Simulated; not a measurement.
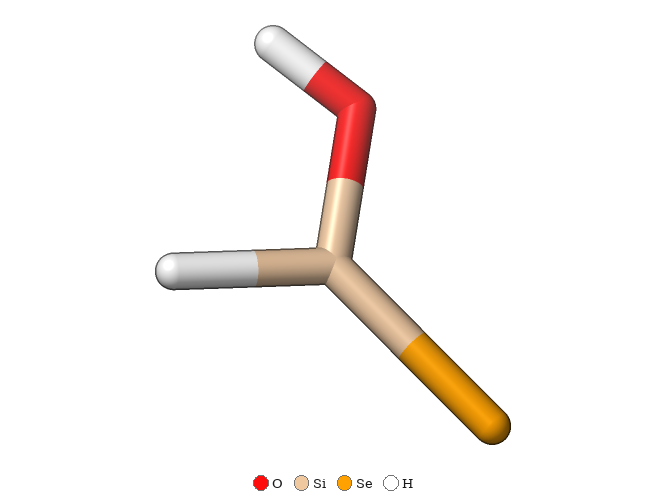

The computed structure is the end point of a PBE0-D4/def2-TZVP optimisation. No frequency run is at hand to confirm it as a minimum. Properties computed with RKS PBE0-D4/def2-TZVPP.

**Give the HOMO–LUMO gap at this level.**

5.13 eV.

**What is the HOMO energy (Kohn–Sham orbital)?**

−6.90 eV.

Timing: the PBE0-D4/def2-TZVPP run behind this (5 atoms in its input) took 2.5 s of wall time on 2 threads of Arm Neoverse V1. The host was shared with other jobs. The program was a development build.
